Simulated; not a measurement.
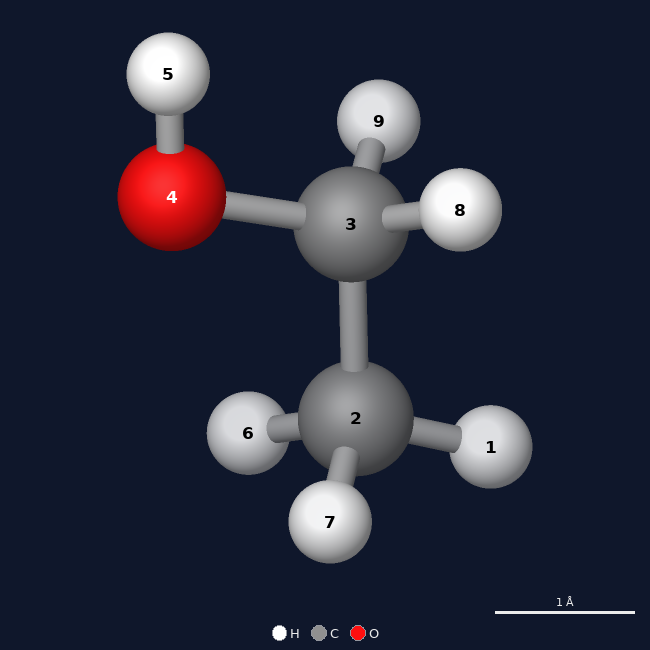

Figure made from data computed with an electronic-structure code.

Numbered structure. Geometry: a fixed input geometry, not necessarily a minimum.

Which atoms are bonded, and how long are the bonds?

```tsv
bond	length (Å)	order
H1–C2	1.093	single
C2–C3	1.517	single
C2–H6	1.093	single
C2–H7	1.092	single
C3–O4	1.427	single
C3–H8	1.100	single
C3–H9	1.100	single
O4–H5	0.961	single
```
